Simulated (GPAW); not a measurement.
# Energy mapping worked by hand: 1 ML Fe on W(110), 1 substrate layers

Can a spin model with one coupling foretell the energy of a further order of 1 ML Fe on W(110), 1 substrate layers?

Calculated with GPAW 26.7.0; revPBE; plane waves with GPAW's PAW setups, scalar-relativistic.

## Step 1: Set-up

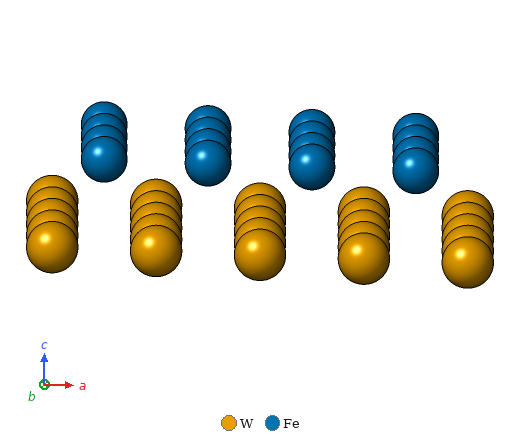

The cell as given, nearly edge on (tungsten orange, iron blue). 4×4×1 cells are drawn. Some periodic images of atoms are drawn too.

The cell holds 2 atoms: 1 W and 1 Fe. Its edges and angles: a = 2.741 Å, b = 2.741 Å, c = 16.101 Å, α = 90.0°, β = 90.0°, γ = 109.5°. pseudomorphic film on the substrate's lattice, hard-sphere layer spacings, unrelaxed, 14 A of vacuum. Vacuum lies along c.

Structure file:

```
W Fe
1.0
     1.58234   -2.23777    0.00000
     1.58234    2.23777    0.00000
     0.00000    0.00000   16.10117
W Fe
1 1
Cartesian
  0.0000 0.0000 7.0000
  1.5823 0.0000 9.1012
```

## Step 2: The parallel order

All energies count from this run.

The input, order1.py:

```python
import json
import numpy as np
from ase import Atoms
from ase.parallel import paropen, parprint
from gpaw import GPAW

atoms = Atoms(['W', 'Fe'],
    cell=[[1.582345, -2.237774, 0.0],
         [1.582345, 2.237774, 0.0],
         [0.0, 0.0, 16.101174]],
    scaled_positions=[[0.0, 0.0, 0.434751],
         [0.5, 0.5, 0.565249]],
    pbc=True,
    magmoms=[0.0, 2.8])
atoms.calc = GPAW(mode={'name': 'pw', 'ecut': 550},
    xc='revPBE',
    kpts={'size': (10, 10, 1), 'gamma': True},
    occupations={'name': 'fermi-dirac', 'width': 0.1},
    convergence={'density': 1e-05, 'energy': 1e-05},
    maxiter=200,
    symmetry={'tolerance': 1e-4},
    txt='order1.txt')
e = atoms.get_potential_energy(force_consistent=True)
res = {'free_energy': e, 'energy_sigma0': atoms.get_potential_energy(), 'fermi_energy': atoms.calc.get_fermi_level()}
res['moments'] = atoms.get_magnetic_moments().tolist()
res['total'] = atoms.get_magnetic_moment()
parprint('site moments (muB):', np.round(res['moments'], 3))
parprint(f"total moment: {res['total']:.3f} muB")
parprint(f'free energy: {e:.6f} eV')
atoms.calc.write('order1.gpw')
with paropen('results.json', 'w') as f:
    json.dump(res, f)
```

Launch:

```sh
> OMP_NUM_THREADS=1 mpirun -n 2 gpaw python order1.py > order1.log
```

What it wrote:

```text
site moments (muB): [-0.152  2.637]
total moment: 2.509 muB
free energy: -17.203995 eV

--- order1.txt ---
Input parameters:
  mode=PW(ecut=550),
  convergence={'density': 1e-05, 'energy': 1e-05},
  kpts=MonkhorstPack(size=(10, 10, 1), gamma=True),
  maxiter=200,
  occupations=Occupations(name='fermi-dirac', width=0.1),
  symmetry=Symmetry(tolerance=0.0001),
  xc=XC(name='revPBE')

Diagonalizing LCAO Hamiltonian
[...]
|          6 |        -3.232 |     1.000 |        -2.400 |     1.000 |
|          7 |        -2.557 |     1.000 |        -1.085 |     1.000 |
[...]
|         15 |         2.536 |     0.000 |         2.660 |     0.000 |
|         16 |         2.902 |     0.000 |         2.824 |     0.000 |
|         17 |         3.944 |     0.000 |         3.952 |     0.000 |
|         18 |         4.323 |     0.000 |         4.423 |     0.000 |

No gap
No difference between direct/indirect transitions

[key lines of the parts left out:]
Free energy:     -17.203995
Converged in 18 steps
dipole moment: (-11.794020, -0.000000, 0.060894)  # |e|*Ang
Fermi level: -0.245
```

Wall time 72 s (2 MPI ranks of Arm Neoverse N1, shared host); peak memory 0.5 GiB.

Spin moment in the augmentation sphere by atom:

| atom | spin moment in the augmentation sphere (μB) |
| --- | --- |
| W1 | -0.15 |
| Fe2 | 2.64 |

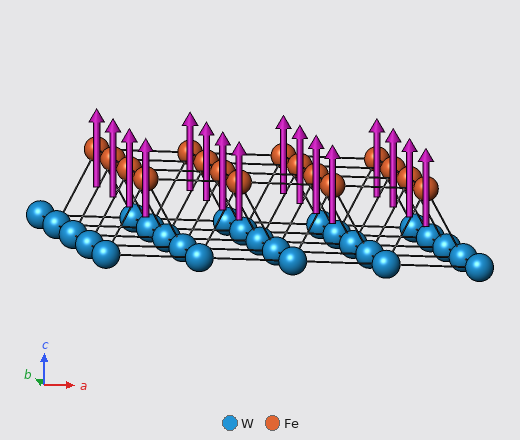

Spin moment in the augmentation sphere as arrows, the longest 2.64 μB. Up and down stand for the sign. Arrows give size and sign along the axis of quantisation, drawn up and down the page. 4×4×1 cells are drawn. Some periodic images of atoms are drawn too.

Numbers from this step:

```yaml
magnetization: 2.509 μB
final_state: ferromagnetic
```

After 18 cycles the largest moment stands at 2.64 μB.

## Step 3: The orders used for the fit

The other orders were run with the same settings, on meshes that hold the same points. Free energies (smearing 0.1 eV, its entropy term included) are divided by the number of Fe atoms; q is in fractions of the reciprocal vectors of the first run's cell.

```csv
order,atoms,mesh,free energy (eV),eV per Fe,largest moment (μB)
F +,2,10×10×1,-17.2040,-17.2040,2.64
"AF q=(1/2,1/2,0) +-",4,5×10×1,-34.1183,-17.0592,2.59
```

## Step 4: Counting neighbours

With E = −Σ J e_i·e_j over ordered pairs of unit vectors, turning a neighbour from parallel to opposed costs 2J a Fe atom. So an order lies 2 Σ n J over the parallel one, n being the opposed neighbours in each shell.

```
shell  distance (Å)  neighbours  opposed in AF q=(1/2,1/2,0) +-  opposed in AF q=(0,1/2,0) +-
   J1          2.74           4                               4                             2
   J2          3.16           2                               0                             2
```

Only J1 is kept.

## Step 5: Solving

```
2 × 4 × J1 = +144.83 meV    (AF q=(1/2,1/2,0) +-)
J1 = +18.10 meV
```

## Step 6: The test

The couplings now give the orders that were left out:

```
2 × 2 × (+18.10) = +72.40 meV    (AF q=(0,1/2,0) +-)
```

The runs themselves:

| order | atoms | mesh | free energy (eV) | eV per Fe | largest moment (μB) | over the parallel order (meV) | foretold (meV) |
| --- | --- | --- | --- | --- | --- | --- | --- |
| AF q=(0,1/2,0) +- | 4 | 10×5×1 | -34.3201 | -17.1600 | 2.65 | +43.95 | +72.40 |

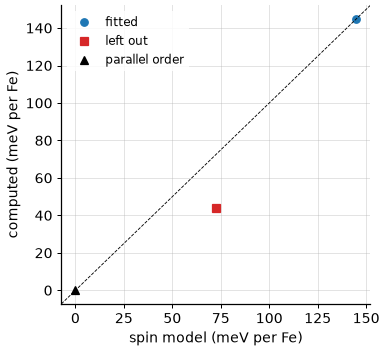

Computed energies of the orders against the model; the dashed line marks agreement.

## Step 7: One more shell

The miss asks for the next shell, which takes one more order into the fit and leaves none for a test.

```
2 × 4 × J1 = +144.83 meV    (AF q=(1/2,1/2,0) +-)
2 × 2 × J1 + 2 × 2 × J2 = +43.95 meV    (AF q=(0,1/2,0) +-)
J1 = +18.10 meV
J2 = -7.12 meV
```

## Step 8: Outcome

```yaml
j1_fe_fe_at_2p74_a: 18.1 meV
largest_miss_on_the_orders_left_out: 28 meV
j1_with_2_shells: 18.1 meV
j2_with_2_shells: -7.12 meV
```

In words: The model misses the order left out by 28 meV, 20 % of the span of the orders, so it fails: these couplings alone don't describe the crystal. With the next shell added the couplings are J1 = +18.10 and J2 = -7.12 meV, untested. The first dropped shell that the test feels is J2 at 3.16 Å. The site moments spread by 2.1 % over the orders. In a metal couplings reach far, and the mesh was not tested. The couplings are effective ones: further shells with opposed neighbours are folded into them or show in the miss. No mean-field temperature is given: it needs a model that holds, an unfrustrated order and couplings in all three dimensions.

[Logs and program files are shortened in this print: banners, set-up blocks, solver, clock and traceback lines can be left out without a mark of their own.]

[Logs are printed without paths, hosts, clocks, repeated set-up lines and the standing remarks that a program may print on its own settings, such as how far it seeks lower states.]

[Hosts, paths, dates, database ids (printed as entryN), source tags and the programs' standing remarks are cut or masked in the printed files.]

[Where a cell is said to come from a database of computed structures, the database is the Materials Project.]
